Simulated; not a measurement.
CH5ClMgO

Input file:

```
crystal:
  periodic: [false, false, false]
  atoms:
    - {symbol: Mg, position_ang: [-0.048930, -1.195967, -0.321865]}
    - {symbol: O, position_ang: [0.598250, -0.629816, 1.398816]}
    - {symbol: Cl, position_ang: [-0.341763, -2.943955, -1.611059]}
    - {symbol: H, position_ang: [0.283925, 0.293483, 0.774820]}
    - {symbol: C, position_ang: [-0.351398, 0.987740, -0.426128]}
    - {symbol: H, position_ang: [1.293458, -0.554170, 2.051568]}
    - {symbol: H, position_ang: [-0.110949, 1.907105, 0.118170]}
    - {symbol: H, position_ang: [0.115172, 1.116897, -1.411770]}
    - {symbol: H, position_ang: [-1.437765, 1.018782, -0.572551]}
basis:
  gaussian: {orbitals: def2-TZVPP}
hamiltonian: {xc: pbe0, dispersion: d4}
output: {orbitals: {seedname: orbitals}}
```

Launched as:

```sh
dft run in.yaml --threads 4 --pin off --events-out ev --progress --plain --max-ram 9574MiB
```

A transition-state structure; geometry: PBE0-D4/def2-TZVP.

The calculation used RKS PBE0-D4/def2-TZVPP.

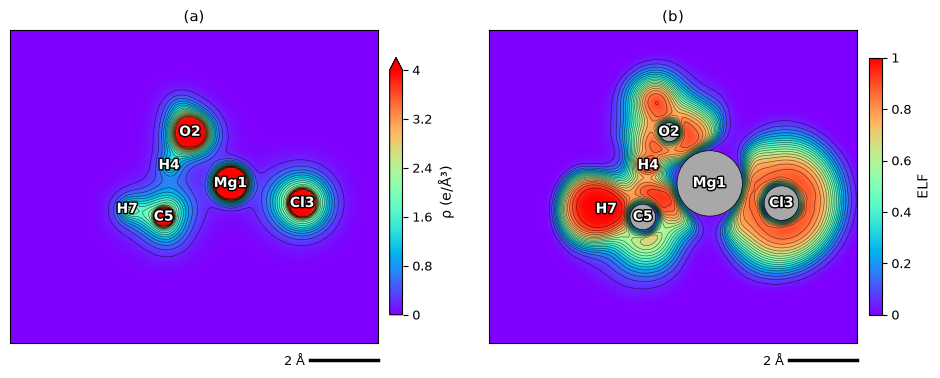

Figure 1. (a) total electron density; (b) electron localisation function on the plane of atoms O2, Mg1 and C5. Grey discs cover the atomic cores in the ELF map.

### Interpret the plot.

- Atoms in the plane: Mg, O, Cl, H and C.
- Mg–O (1.92 Å): ρ is about 0.43 e/Å³ halfway; the ELF peaks at about 0.85 in the valence shell of O, 0.6 Å from its nucleus, and is about 0.25 at the midpoint (a largely ionic contact).
- Mg–Cl (2.19 Å): ρ is about 0.55 e/Å³ halfway; the ELF peaks at about 0.85 in the valence shell of Cl, 0.9 Å from its nucleus, and falls to about 0.05 next to Mg (a largely ionic contact).
- C–Mg (2.21 Å): the density is about 0.37 e/Å³ at the midpoint; the ELF peaks at about 0.90 in the valence shell of C, 0.7 Å from its nucleus, and is about 0.65 at the midpoint.
- C–H (1.10 Å): ρ is about 1.9 e/Å³ halfway; the ELF climbs to about 1 towards the hydrogen, as it does in any bond to H (a covalent bond by its length).
- Mg–H (1.88 Å): ρ is about 0.23 e/Å³ halfway; the ELF climbs to about 0.90 towards the hydrogen.

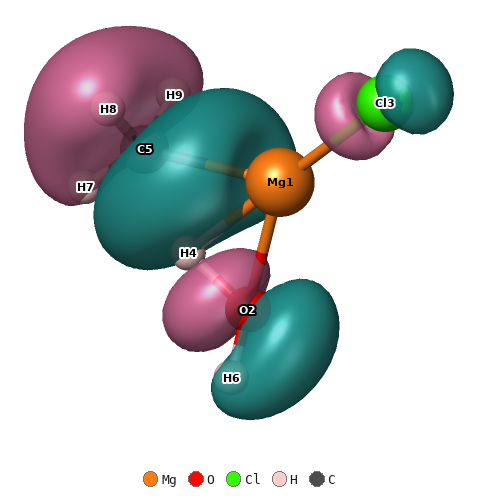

Figure 2. The HOMO at ±0.08 Å⁻³ᐟ² (teal and pink are the two phases), seen at a tilt.

### Describe this orbital and give its energy.

By Hirshfeld shares it lies mainly on C5 (about 45 %), O2 (about 20 %), Mg1 (about 10 %) and H4 (about 5 %). Its energy is −7.62 eV.

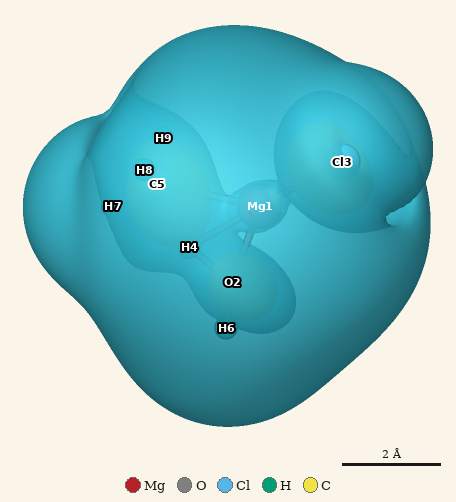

Figure 3. The LUMO at ±0.03 Å⁻³ᐟ² (yellow and cyan are the two phases), seen at a tilt.

### Where does this orbital lie, and at what energy?

It lies mainly on Mg1 (about 55 %), Cl3 (about 10 %), C5 (about 5 %) and H6 (about 5 %). Its energy is −0.66 eV.

Run time: the PBE0-D4/def2-TZVPP run behind this (9 atoms in its input) took 1.9 s (wall time) on 4 threads of Arm Neoverse V1. The host was shared, and the program was a development build.
